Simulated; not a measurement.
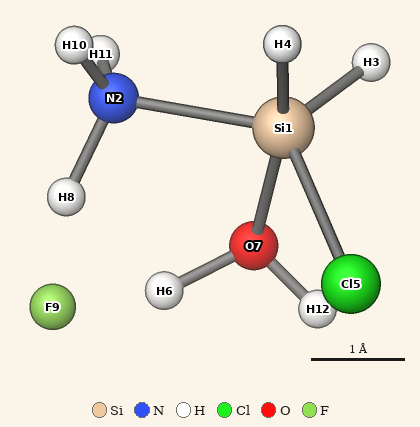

*The structure as given in the input (ball-and-stick view, seen at a tilt; atoms are numbered from 1 in the order of the input).*

Bond lengths as drawn: Cl–Si 2.13 Å, H–N 1.02 to 1.19 Å, H–O 0.97 to 1.09 Å, H–Si 1.49 to 1.51 Å, N–Si 1.89 Å and O–Si 1.99 Å.

Molecular dynamics, with input and output: SiNH₇ClOF (part 1 of 5)

- system: SiNH₇ClOF
- method: RKS B3LYP-D4/def2-SVP

It belongs to a series of runs on one base structure; here: dynamics from the highest image of the converged band. Figures and captions count atoms from 1; the log counts them from 0 in places.

Log:
```
Engine: dft, x86_64-unknown-linux-gnu
Functional definition: B3LYP
  parameter a0 = 0.2
  parameter ax = 0.72
  parameter ac = 0.81
  exchange = (1 - a0 - ax)*slater_x + ax*b88_x + a0*exact_x
  correlation = (1 - ac)*vwn_rpa_c + ac*lyp_c
1171 factors; integrals over basis functions are off by at most 4.7e-4 eV
mean field evaluation 1: about -26752.5847 eV, gradient 6.6e1 eV
mean field evaluation 2: about -26745.6269 eV, gradient 8.9e1 eV
mean field evaluation 4: about -26760.0065 eV, gradient 4.0e0 eV
mean field evaluation 8: about -26760.0413 eV, gradient 1.4e-1 eV
mean field evaluation 16: about -26760.0414 eV, gradient 2.0e-5 eV
mean field -26760.04136406 eV, -983.4133815217 hartree, gradient 2.0e-5 eV, S^2 0.000000; 0 other end points of the search recorded, 0 dependent functions left out
the calculation of the forces begins
reference -26760.04160814 eV, -983.4133904913 hartree; 31, 31 occupied and 82, 82 virtual orbitals, 1171 factors
md step     0: t =     0.00 fs  T =   100.0 K  F+E_penalty+E_count = -26760.45751886 eV  E_kin = 0.129260 eV  conserved = -26760.32825886 eV  (27 SCF iters)
these checks for a lower state are left out or cut short: starts, cluster_reference, orbital_swaps, neighbouring_geometries, increment
1171 factors; integrals over basis functions are off by at most 4.8e-4 eV
mean field -26760.04024746 eV, -983.4133404876 hartree, gradient 1.8e-5 eV, S^2 0.000000; 0 other end points of the search recorded, 0 dependent functions left out
the calculation of the forces begins
reference -26760.04049147 eV, -983.4133494548 hartree; 31, 31 occupied and 82, 82 virtual orbitals, 1171 factors
md step     1: t =     0.50 fs  T =    99.2 K  F+E_penalty+E_count = -26760.45642500 eV  E_kin = 0.128185 eV  conserved = -26760.32824018 eV  (24 SCF iters)
[... from here on the SCF iterations and repeated set-up lines of each step are left out, up to the last step ...]
md step     2: t =     1.00 fs  T =    96.8 K  F+E_penalty+E_count = -26760.45325465 eV  E_kin = 0.125062 eV  conserved = -26760.32819289 eV  (24 SCF iters)
md step     3: t =     1.50 fs  T =    93.3 K  F+E_penalty+E_count = -26760.44873769 eV  E_kin = 0.120603 eV  conserved = -26760.32813432 eV  (24 SCF iters)
md step     4: t =     2.00 fs  T =    89.5 K  F+E_penalty+E_count = -26760.44378001 eV  E_kin = 0.115694 eV  conserved = -26760.32808601 eV  (24 SCF iters)
md step     5: t =     2.50 fs  T =    85.9 K  F+E_penalty+E_count = -26760.43913219 eV  E_kin = 0.111069 eV  conserved = -26760.32806336 eV  (24 SCF iters)
md step     6: t =     3.00 fs  T =    82.8 K  F+E_penalty+E_count = -26760.43515152 eV  E_kin = 0.107083 eV  conserved = -26760.32806867 eV  (24 SCF iters)
md step     7: t =     3.50 fs  T =    80.2 K  F+E_penalty+E_count = -26760.43176717 eV  E_kin = 0.103677 eV  conserved = -26760.32809036 eV  (24 SCF iters)
md step     8: t =     4.00 fs  T =    77.8 K  F+E_penalty+E_count = -26760.42865130 eV  E_kin = 0.100540 eV  conserved = -26760.32811127 eV  (24 SCF iters)
md step     9: t =     4.50 fs  T =    75.3 K  F+E_penalty+E_count = -26760.42548324 eV  E_kin = 0.097366 eV  conserved = -26760.32811758 eV  (24 SCF iters)
md step    10: t =     5.00 fs  T =    72.8 K  F+E_penalty+E_count = -26760.42216332 eV  E_kin = 0.094058 eV  conserved = -26760.32810549 eV  (24 SCF iters)
md step    11: t =     5.50 fs  T =    70.2 K  F+E_penalty+E_count = -26760.41887579 eV  E_kin = 0.090794 eV  conserved = -26760.32808145 eV  (24 SCF iters)
md step    12: t =     6.00 fs  T =    68.0 K  F+E_penalty+E_count = -26760.41599135 eV  E_kin = 0.087933 eV  conserved = -26760.32805793 eV  (24 SCF iters)
md step    13: t =     6.50 fs  T =    66.4 K  F+E_penalty+E_count = -26760.41387383 eV  E_kin = 0.085827 eV  conserved = -26760.32804733 eV  (24 SCF iters)
md step    14: t =     7.00 fs  T =    65.5 K  F+E_penalty+E_count = -26760.41268665 eV  E_kin = 0.084630 eV  conserved = -26760.32805665 eV  (24 SCF iters)
md step    15: t =     7.50 fs  T =    65.1 K  F+E_penalty+E_count = -26760.41228346 eV  E_kin = 0.084198 eV  conserved = -26760.32808527 eV  (23 SCF iters)
md step    16: t =     8.00 fs  T =    65.1 K  F+E_penalty+E_count = -26760.41222431 eV  E_kin = 0.084101 eV  conserved = -26760.32812316 eV  (24 SCF iters)
md step    17: t =     8.50 fs  T =    64.8 K  F+E_penalty+E_count = -26760.41192043 eV  E_kin = 0.083764 eV  conserved = -26760.32815688 eV  (24 SCF iters)
md step    18: t =     9.00 fs  T =    64.0 K  F+E_penalty+E_count = -26760.41084847 eV  E_kin = 0.082675 eV  conserved = -26760.32817310 eV  (24 SCF iters)
md step    19: t =     9.50 fs  T =    62.4 K  F+E_penalty+E_count = -26760.40876017 eV  E_kin = 0.080596 eV  conserved = -26760.32816424 eV  (24 SCF iters)
md step    20: t =    10.00 fs  T =    60.1 K  F+E_penalty+E_count = -26760.40579895 eV  E_kin = 0.077667 eV  conserved = -26760.32813237 eV  (24 SCF iters)
md step    21: t =    10.50 fs  T =    57.5 K  F+E_penalty+E_count = -26760.40246475 eV  E_kin = 0.074375 eV  conserved = -26760.32808944 eV  (24 SCF iters)
md step    22: t =    11.00 fs  T =    55.2 K  F+E_penalty+E_count = -26760.39942773 eV  E_kin = 0.071375 eV  conserved = -26760.32805241 eV  (27 SCF iters)
md step    23: t =    11.50 fs  T =    53.6 K  F+E_penalty+E_count = -26760.39726421 eV  E_kin = 0.069228 eV  conserved = -26760.32803585 eV  (23 SCF iters)
md step    24: t =    12.00 fs  T =    52.8 K  F+E_penalty+E_count = -26760.39623329 eV  E_kin = 0.068189 eV  conserved = -26760.32804468 eV  (22 SCF iters)
md step    25: t =    12.50 fs  T =    52.7 K  F+E_penalty+E_count = -26760.39620222 eV  E_kin = 0.068130 eV  conserved = -26760.32807198 eV  (23 SCF iters)
md step    26: t =    13.00 fs  T =    53.1 K  F+E_penalty+E_count = -26760.39675319 eV  E_kin = 0.068650 eV  conserved = -26760.32810269 eV  (23 SCF iters)
md step    27: t =    13.50 fs  T =    53.6 K  F+E_penalty+E_count = -26760.39741189 eV  E_kin = 0.069290 eV  conserved = -26760.32812204 eV  (24 SCF iters)
md step    28: t =    14.00 fs  T =    54.0 K  F+E_penalty+E_count = -26760.39787725 eV  E_kin = 0.069755 eV  conserved = -26760.32812194 eV  (24 SCF iters)
md step    29: t =    14.50 fs  T =    54.2 K  F+E_penalty+E_count = -26760.39814748 eV  E_kin = 0.070043 eV  conserved = -26760.32810417 eV  (25 SCF iters)
md step    30: t =    15.00 fs  T =    54.5 K  F+E_penalty+E_count = -26760.39849758 eV  E_kin = 0.070420 eV  conserved = -26760.32807768 eV  (25 SCF iters)
md step    31: t =    15.50 fs  T =    55.1 K  F+E_penalty+E_count = -26760.39934028 eV  E_kin = 0.071287 eV  conserved = -26760.32805363 eV  (25 SCF iters)
md step    32: t =    16.00 fs  T =    56.5 K  F+E_penalty+E_count = -26760.40104647 eV  E_kin = 0.073004 eV  conserved = -26760.32804225 eV  (25 SCF iters)
md step    33: t =    16.50 fs  T =    58.6 K  F+E_penalty+E_count = -26760.40379658 eV  E_kin = 0.075750 eV  conserved = -26760.32804670 eV  (24 SCF iters)
md step    34: t =    17.00 fs  T =    61.5 K  F+E_penalty+E_count = -26760.40752381 eV  E_kin = 0.079459 eV  conserved = -26760.32806439 eV  (23 SCF iters)
md step    35: t =    17.50 fs  T =    64.9 K  F+E_penalty+E_count = -26760.41195385 eV  E_kin = 0.083866 eV  conserved = -26760.32808804 eV  (25 SCF iters)
md step    36: t =    18.00 fs  T =    68.6 K  F+E_penalty+E_count = -26760.41671900 eV  E_kin = 0.088610 eV  conserved = -26760.32810871 eV  (25 SCF iters)
md step    37: t =    18.50 fs  T =    72.2 K  F+E_penalty+E_count = -26760.42149881 eV  E_kin = 0.093380 eV  conserved = -26760.32811922 eV  (25 SCF iters)
md step    38: t =    19.00 fs  T =    75.8 K  F+E_penalty+E_count = -26760.42613264 eV  E_kin = 0.098016 eV  conserved = -26760.32811688 eV  (25 SCF iters)
md step    39: t =    19.50 fs  T =    79.3 K  F+E_penalty+E_count = -26760.43066124 eV  E_kin = 0.102557 eV  conserved = -26760.32810473 eV  (25 SCF iters)
md step    40: t =    20.00 fs  T =    82.9 K  F+E_penalty+E_count = -26760.43527765 eV  E_kin = 0.107187 eV  conserved = -26760.32809074 eV  (25 SCF iters)
md step    41: t =    20.50 fs  T =    86.7 K  F+E_penalty+E_count = -26760.44020143 eV  E_kin = 0.112116 eV  conserved = -26760.32808515 eV  (25 SCF iters)
md step    42: t =    21.00 fs  T =    90.8 K  F+E_penalty+E_count = -26760.44552294 eV  E_kin = 0.117428 eV  conserved = -26760.32809528 eV  (28 SCF iters)
md step    43: t =    21.50 fs  T =    95.1 K  F+E_penalty+E_count = -26760.45109132 eV  E_kin = 0.122970 eV  conserved = -26760.32812176 eV  (28 SCF iters)
md step    44: t =    22.00 fs  T =    99.3 K  F+E_penalty+E_count = -26760.45650891 eV  E_kin = 0.128352 eV  conserved = -26760.32815696 eV  (28 SCF iters)
md step    45: t =    22.50 fs  T =   102.9 K  F+E_penalty+E_count = -26760.46125087 eV  E_kin = 0.133063 eV  conserved = -26760.32818776 eV  (28 SCF iters)
md step    46: t =    23.00 fs  T =   105.7 K  F+E_penalty+E_count = -26760.46486428 eV  E_kin = 0.136661 eV  conserved = -26760.32820336 eV  (27 SCF iters)
md step    47: t =    23.50 fs  T =   107.5 K  F+E_penalty+E_count = -26760.46714619 eV  E_kin = 0.138947 eV  conserved = -26760.32819923 eV  (27 SCF iters)
md step    48: t =    24.00 fs  T =   108.3 K  F+E_penalty+E_count = -26760.46821702 eV  E_kin = 0.140038 eV  conserved = -26760.32817880 eV  (27 SCF iters)
md step    49: t =    24.50 fs  T =   108.5 K  F+E_penalty+E_count = -26760.46845600 eV  E_kin = 0.140302 eV  conserved = -26760.32815414 eV  (26 SCF iters)
md step    50: t =    25.00 fs  T =   108.5 K  F+E_penalty+E_count = -26760.46832230 eV  E_kin = 0.140184 eV  conserved = -26760.32813856 eV  (26 SCF iters)
md step    51: t =    25.50 fs  T =   108.3 K  F+E_penalty+E_count = -26760.46814906 eV  E_kin = 0.140007 eV  conserved = -26760.32814166 eV  (26 SCF iters)
md step    52: t =    26.00 fs  T =   108.2 K  F+E_penalty+E_count = -26760.46799573 eV  E_kin = 0.139831 eV  conserved = -26760.32816515 eV  (26 SCF iters)
md step    53: t =    26.50 fs  T =   107.9 K  F+E_penalty+E_count = -26760.46762421 eV  E_kin = 0.139424 eV  conserved = -26760.32820020 eV  (26 SCF iters)
md step    54: t =    27.00 fs  T =   107.1 K  F+E_penalty+E_count = -26760.46662469 eV  E_kin = 0.138394 eV  conserved = -26760.32823118 eV  (26 SCF iters)
md step    55: t =    27.50 fs  T =   105.5 K  F+E_penalty+E_count = -26760.46465421 eV  E_kin = 0.136414 eV  conserved = -26760.32823993 eV  (26 SCF iters)
md step    56: t =    28.00 fs  T =   103.3 K  F+E_penalty+E_count = -26760.46171001 eV  E_kin = 0.133497 eV  conserved = -26760.32821271 eV  (26 SCF iters)
md step    57: t =    28.50 fs  T =   100.7 K  F+E_penalty+E_count = -26760.45832072 eV  E_kin = 0.130171 eV  conserved = -26760.32814981 eV  (27 SCF iters)
md step    58: t =    29.00 fs  T =    98.6 K  F+E_penalty+E_count = -26760.45553060 eV  E_kin = 0.127461 eV  conserved = -26760.32806921 eV  (24 SCF iters)
md step    59: t =    29.50 fs  T =    98.0 K  F+E_penalty+E_count = -26760.45461921 eV  E_kin = 0.126616 eV  conserved = -26760.32800304 eV  (24 SCF iters)
md step    60: t =    30.00 fs  T =    99.5 K  F+E_penalty+E_count = -26760.45661825 eV  E_kin = 0.128636 eV  conserved = -26760.32798270 eV  (24 SCF iters)
md step    61: t =    30.50 fs  T =   103.5 K  F+E_penalty+E_count = -26760.46183501 eV  E_kin = 0.133811 eV  conserved = -26760.32802377 eV  (24 SCF iters)
md step    62: t =    31.00 fs  T =   109.5 K  F+E_penalty+E_count = -26760.46962543 eV  E_kin = 0.141510 eV  conserved = -26760.32811535 eV  (24 SCF iters)
md step    63: t =    31.50 fs  T =   116.3 K  F+E_penalty+E_count = -26760.47855798 eV  E_kin = 0.150333 eV  conserved = -26760.32822485 eV  (25 SCF iters)
md step    64: t =    32.00 fs  T =   122.7 K  F+E_penalty+E_count = -26760.48689793 eV  E_kin = 0.158582 eV  conserved = -26760.32831626 eV  (27 SCF iters)
md step    65: t =    32.50 fs  T =   127.5 K  F+E_penalty+E_count = -26760.49317118 eV  E_kin = 0.164809 eV  conserved = -26760.32836266 eV  (27 SCF iters)
md step    66: t =    33.00 fs  T =   130.1 K  F+E_penalty+E_count = -26760.49657857 eV  E_kin = 0.168222 eV  conserved = -26760.32835633 eV  (28 SCF iters)
md step    67: t =    33.50 fs  T =   130.6 K  F+E_penalty+E_count = -26760.49712896 eV  E_kin = 0.168822 eV  conserved = -26760.32830727 eV  (27 SCF iters)
md step    68: t =    34.00 fs  T =   129.4 K  F+E_penalty+E_count = -26760.49550942 eV  E_kin = 0.167275 eV  conserved = -26760.32823408 eV  (27 SCF iters)
md step    69: t =    34.50 fs  T =   127.4 K  F+E_penalty+E_count = -26760.49280390 eV  E_kin = 0.164646 eV  conserved = -26760.32815748 eV  (27 SCF iters)
md step    70: t =    35.00 fs  T =   125.4 K  F+E_penalty+E_count = -26760.49017401 eV  E_kin = 0.162080 eV  conserved = -26760.32809427 eV  (27 SCF iters)
md step    71: t =    35.50 fs  T =   124.2 K  F+E_penalty+E_count = -26760.48858968 eV  E_kin = 0.160534 eV  conserved = -26760.32805550 eV  (25 SCF iters)
md step    72: t =    36.00 fs  T =   124.2 K  F+E_penalty+E_count = -26760.48865014 eV  E_kin = 0.160605 eV  conserved = -26760.32804534 eV  (25 SCF iters)
md step    73: t =    36.50 fs  T =   125.7 K  F+E_penalty+E_count = -26760.49051219 eV  E_kin = 0.162451 eV  conserved = -26760.32806107 eV  (24 SCF iters)
md step    74: t =    37.00 fs  T =   128.3 K  F+E_penalty+E_count = -26760.49392995 eV  E_kin = 0.165836 eV  conserved = -26760.32809368 eV  (24 SCF iters)
md step    75: t =    37.50 fs  T =   131.7 K  F+E_penalty+E_count = -26760.49839669 eV  E_kin = 0.170267 eV  conserved = -26760.32812959 eV  (24 SCF iters)
md step    76: t =    38.00 fs  T =   135.5 K  F+E_penalty+E_count = -26760.50335440 eV  E_kin = 0.175199 eV  conserved = -26760.32815548 eV  (24 SCF iters)
md step    77: t =    38.50 fs  T =   139.4 K  F+E_penalty+E_count = -26760.50839791 eV  E_kin = 0.180234 eV  conserved = -26760.32816414 eV  (24 SCF iters)
md step    78: t =    39.00 fs  T =   143.3 K  F+E_penalty+E_count = -26760.51338609 eV  E_kin = 0.185228 eV  conserved = -26760.32815797 eV  (24 SCF iters)
md step    79: t =    39.50 fs  T =   147.2 K  F+E_penalty+E_count = -26760.51840577 eV  E_kin = 0.190257 eV  conserved = -26760.32814858 eV  (25 SCF iters)
md step    80: t =    40.00 fs  T =   151.2 K  F+E_penalty+E_count = -26760.52360265 eV  E_kin = 0.195454 eV  conserved = -26760.32814878 eV  (27 SCF iters)
md step    81: t =    40.50 fs  T =   155.4 K  F+E_penalty+E_count = -26760.52897782 eV  E_kin = 0.200810 eV  conserved = -26760.32816805 eV  (26 SCF iters)
md step    82: t =    41.00 fs  T =   159.4 K  F+E_penalty+E_count = -26760.53425276 eV  E_kin = 0.206047 eV  conserved = -26760.32820626 eV  (26 SCF iters)
md step    83: t =    41.50 fs  T =   162.9 K  F+E_penalty+E_count = -26760.53887772 eV  E_kin = 0.210623 eV  conserved = -26760.32825453 eV  (26 SCF iters)
md step    84: t =    42.00 fs  T =   165.5 K  F+E_penalty+E_count = -26760.54217422 eV  E_kin = 0.213875 eV  conserved = -26760.32829898 eV  (26 SCF iters)
md step    85: t =    42.50 fs  T =   166.5 K  F+E_penalty+E_count = -26760.54355524 eV  E_kin = 0.215230 eV  conserved = -26760.32832502 eV  (26 SCF iters)
md step    86: t =    43.00 fs  T =   165.9 K  F+E_penalty+E_count = -26760.54275826 eV  E_kin = 0.214440 eV  conserved = -26760.32831854 eV  (26 SCF iters)
md step    87: t =    43.50 fs  T =   163.8 K  F+E_penalty+E_count = -26760.54004909 eV  E_kin = 0.211778 eV  conserved = -26760.32827090 eV  (25 SCF iters)
md step    88: t =    44.00 fs  T =   161.0 K  F+E_penalty+E_count = -26760.53633770 eV  E_kin = 0.208154 eV  conserved = -26760.32818328 eV  (28 SCF iters)
md step    89: t =    44.50 fs  T =   158.6 K  F+E_penalty+E_count = -26760.53312903 eV  E_kin = 0.205056 eV  conserved = -26760.32807336 eV  (25 SCF iters)
md step    90: t =    45.00 fs  T =   158.0 K  F+E_penalty+E_count = -26760.53221991 eV  E_kin = 0.204243 eV  conserved = -26760.32797699 eV  (27 SCF iters)
md step    91: t =    45.50 fs  T =   160.3 K  F+E_penalty+E_count = -26760.53513725 eV  E_kin = 0.207200 eV  conserved = -26760.32793681 eV  (24 SCF iters)
md step    92: t =    46.00 fs  T =   166.0 K  F+E_penalty+E_count = -26760.54249211 eV  E_kin = 0.214511 eV  conserved = -26760.32798151 eV  (23 SCF iters)
md step    93: t =    46.50 fs  T =   174.4 K  F+E_penalty+E_count = -26760.55356647 eV  E_kin = 0.225461 eV  conserved = -26760.32810553 eV  (23 SCF iters)
md step    94: t =    47.00 fs  T =   184.2 K  F+E_penalty+E_count = -26760.56641395 eV  E_kin = 0.238146 eV  conserved = -26760.32826757 eV  (25 SCF iters)
md step    95: t =    47.50 fs  T =   193.5 K  F+E_penalty+E_count = -26760.57849129 eV  E_kin = 0.250079 eV  conserved = -26760.32841187 eV  (26 SCF iters)
md step    96: t =    48.00 fs  T =   200.4 K  F+E_penalty+E_count = -26760.58752379 eV  E_kin = 0.259031 eV  conserved = -26760.32849271 eV  (26 SCF iters)
md step    97: t =    48.50 fs  T =   204.0 K  F+E_penalty+E_count = -26760.59220457 eV  E_kin = 0.263710 eV  conserved = -26760.32849443 eV  (26 SCF iters)
md step    98: t =    49.00 fs  T =   204.3 K  F+E_penalty+E_count = -26760.59244759 eV  E_kin = 0.264017 eV  conserved = -26760.32843094 eV  (26 SCF iters)
md step    99: t =    49.50 fs  T =   201.8 K  F+E_penalty+E_count = -26760.58919140 eV  E_kin = 0.260860 eV  conserved = -26760.32833164 eV  (27 SCF iters)
md step   100: t =    50.00 fs  T =   197.8 K  F+E_penalty+E_count = -26760.58395588 eV  E_kin = 0.255730 eV  conserved = -26760.32822569 eV  (27 SCF iters)
md step   101: t =    50.50 fs  T =   193.6 K  F+E_penalty+E_count = -26760.57839385 eV  E_kin = 0.250262 eV  conserved = -26760.32813184 eV  (25 SCF iters)
md step   102: t =    51.00 fs  T =   190.3 K  F+E_penalty+E_count = -26760.57398511 eV  E_kin = 0.245926 eV  conserved = -26760.32805915 eV  (24 SCF iters)
md step   103: t =    51.50 fs  T =   188.7 K  F+E_penalty+E_count = -26760.57187799 eV  E_kin = 0.243866 eV  conserved = -26760.32801228 eV  (24 SCF iters)
md step   104: t =    52.00 fs  T =   189.4 K  F+E_penalty+E_count = -26760.57280460 eV  E_kin = 0.244808 eV  conserved = -26760.32799651 eV  (24 SCF iters)
md step   105: t =    52.50 fs  T =   192.6 K  F+E_penalty+E_count = -26760.57699855 eV  E_kin = 0.248980 eV  conserved = -26760.32801841 eV  (24 SCF iters)
md step   106: t =    53.00 fs  T =   198.1 K  F+E_penalty+E_count = -26760.58410125 eV  E_kin = 0.256018 eV  conserved = -26760.32808318 eV  (26 SCF iters)
md step   107: t =    53.50 fs  T =   204.9 K  F+E_penalty+E_count = -26760.59309968 eV  E_kin = 0.264910 eV  conserved = -26760.32818936 eV  (26 SCF iters)
md step   108: t =    54.00 fs  T =   212.0 K  F+E_penalty+E_count = -26760.60237181 eV  E_kin = 0.274048 eV  conserved = -26760.32832370 eV  (26 SCF iters)
md step   109: t =    54.50 fs  T =   217.7 K  F+E_penalty+E_count = -26760.60991444 eV  E_kin = 0.281456 eV  conserved = -26760.32845883 eV  (26 SCF iters)
md step   110: t =    55.00 fs  T =   220.7 K  F+E_penalty+E_count = -26760.61378983 eV  E_kin = 0.285236 eV  conserved = -26760.32855360 eV  (26 SCF iters, 3 dispersion substeps)
md step   111: t =    55.50 fs  T =   219.9 K  F+E_penalty+E_count = -26760.61276291 eV  E_kin = 0.284200 eV  conserved = -26760.32856314 eV  (28 SCF iters, 3 dispersion substeps)
md step   112: t =    56.00 fs  T =   215.5 K  F+E_penalty+E_count = -26760.60697418 eV  E_kin = 0.278518 eV  conserved = -26760.32845634 eV  (25 SCF iters, 3 dispersion substeps)
md step   113: t =    56.50 fs  T =   209.0 K  F+E_penalty+E_count = -26760.59834193 eV  E_kin = 0.270094 eV  conserved = -26760.32824792 eV  (26 SCF iters, 3 dispersion substeps)
md step   114: t =    57.00 fs  T =   202.9 K  F+E_penalty+E_count = -26760.59026203 eV  E_kin = 0.262246 eV  conserved = -26760.32801611 eV  (26 SCF iters, 3 dispersion substeps)
md step   115: t =    57.50 fs  T =   200.0 K  F+E_penalty+E_count = -26760.58637697 eV  E_kin = 0.258499 eV  conserved = -26760.32787757 eV  (24 SCF iters, 3 dispersion substeps)
md step   116: t =    58.00 fs  T =   201.8 K  F+E_penalty+E_count = -26760.58881918 eV  E_kin = 0.260904 eV  conserved = -26760.32791508 eV  (23 SCF iters, 3 dispersion substeps)
md step   117: t =    58.50 fs  T =   208.0 K  F+E_penalty+E_count = -26760.59699700 eV  E_kin = 0.268885 eV  conserved = -26760.32811170 eV  (23 SCF iters, 3 dispersion substeps)
md step   118: t =    59.00 fs  T =   216.2 K  F+E_penalty+E_count = -26760.60785410 eV  E_kin = 0.279493 eV  conserved = -26760.32836111 eV  (27 SCF iters, 3 dispersion substeps)
md step   119: t =    59.50 fs  T =   223.5 K  F+E_penalty+E_count = -26760.61745430 eV  E_kin = 0.288910 eV  conserved = -26760.32854432 eV  (27 SCF iters, 3 dispersion substeps)
md step   120: t =    60.00 fs  T =   227.6 K  F+E_penalty+E_count = -26760.62278814 eV  E_kin = 0.294189 eV  conserved = -26760.32859913 eV  (27 SCF iters, 3 dispersion substeps)
```

The B3LYP-D4/def2-SVP dynamics run behind this (12 atoms in its input) took 6.3 min on 2 threads of Intel Xeon 6975P-C (Granite Rapids), with a peak memory of 0.28 GiB. Command: `dft run input.yaml --threads 2 --pin off --max-ram 3072MiB --backend cpu --events-out ev --progress --plain --runs-dir out`. The host was shared, so the time is rough. The program was a development build.
